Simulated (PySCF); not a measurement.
# TiOF2 (SMILES [O]=[Ti]([F])[F]): r2SCAN/cc-pVDZ

What is the vertical ionisation energy of TiOF2 at r2SCAN/cc-pVDZ? 

Program for the calculation: PySCF 2.14.0.

6 further runs of the same task are left out: 2 that didn't finish, 4 set aside as unsound or not needed.

**1. The structure to begin with**

TiOF2 has 4 atoms, charge 0, and is taken as a singlet. As SMILES, `[O]=[Ti]([F])[F]`. The shape comes from GFN2-xTB, which is rough for such elements, and wasn't checked as a minimum.

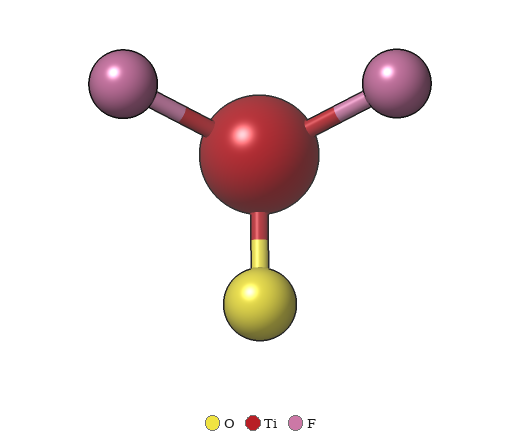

The structure, seen from a chosen angle (oxygen yellow, titanium red, fluorine pink).

**2. A single-point energy at r2SCAN/cc-pVDZ**

run.py

```python
from pyscf import gto, dft

mol = gto.Mole()
mol.atom = 'O 0.126060 0.507440 1.465250; Ti -0.303530 -0.166110 0.083020; F 0.833410 -1.354510 -0.428040; F -0.655940 1.013190 -1.120230'
mol.spin = 0
mol.basis = 'cc-pvdz'
mol.verbose = 3
mol.max_memory = 1860
mol.build()

mf = dft.RKS(mol)
mf.xc = 'r2scan'
mf.grids.level = 5
mf.conv_tol = 1e-10
mf.kernel()
if not mf.converged:
    mf = mf.newton().run(mf.mo_coeff, mf.mo_occ)

e_final = mf.e_tot
print(f'total energy: {e_final:.8f} hartree')
```

The run is started by

```
$ OMP_NUM_THREADS=1 python run.py
```

Log:

```text
converged SCF energy = -1124.45974963857
total energy: -1124.45974964 hartree
```

Wall time 15 s (1 thread of AMD EPYC 9R45 (Zen 5), shared host); peak memory 0.47 GiB.

**3. The doublet cation**

calc.py

```python
from pyscf import gto, dft

system = gto.M(
    atom='''
O      0.126060     0.507440     1.465250
Ti    -0.303530    -0.166110     0.083020
F      0.833410    -1.354510    -0.428040
F     -0.655940     1.013190    -1.120230
''',
    charge=1,
    spin=1,
    verbose=3,
    max_memory=1860,
    basis='cc-pvdz',
)

mf = dft.UKS(system)
mf.xc = 'r2scan'
mf.grids.level = 5
mf.conv_tol = 1e-10
mf.kernel()
if not mf.converged:
    mf = mf.newton().run(mf.mo_coeff, mf.mo_occ)

e_final = mf.e_tot
print('E(%s) = %.9f' % ('R2SCAN', e_final))
```

The run is started by

```
$ OMP_NUM_THREADS=1 python calc.py
```

Log:

```text
converged SCF energy = -1124.02680630538  <S^2> = 0.75996947  2S+1 = 2.0099447
E(R2SCAN) = -1124.026806305
```

Run time: 30 s. Hardware: 1 thread of AMD EPYC 9R45 (Zen 5), shared host; peak memory 0.48 GiB.

**4. Results**

At r2SCAN/cc-pVDZ:

| quantity | value |
| --- | --- |
| singlet TiOF2: total energy | -1124.45975 Eh |
| singlet TiOF2: dipole moment | 3.96 D |
| singlet TiOF2: HOMO energy | -8.05 eV |
| singlet TiOF2: LUMO energy | -3.84 eV |
| singlet TiOF2: HOMO–LUMO gap | 4.21 eV |
| doublet cation: total energy | -1124.02681 Eh |
| doublet cation: HOMO energy (highest over α and β) | -16.89 eV |
| doublet cation: LUMO energy (lowest over α and β) | -15.32 eV |
| doublet cation: ⟨S²⟩ | 0.760 |
| vertical ionisation energy (to the doublet cation) | 11.781 eV |

What this shows: Removing an electron at fixed nuclei costs 11.78 eV (1137 kJ/mol). −ε(HOMO) before ionisation, 8.05 eV, is 3.73 eV below this ionisation energy. Mulliken charges (singlet TiOF2) run from -0.30 on F3 to +0.90 on Ti2; they depend strongly on the basis. Mulliken charges (doublet cation) run from -0.15 on F3 to +1.27 on Ti2.
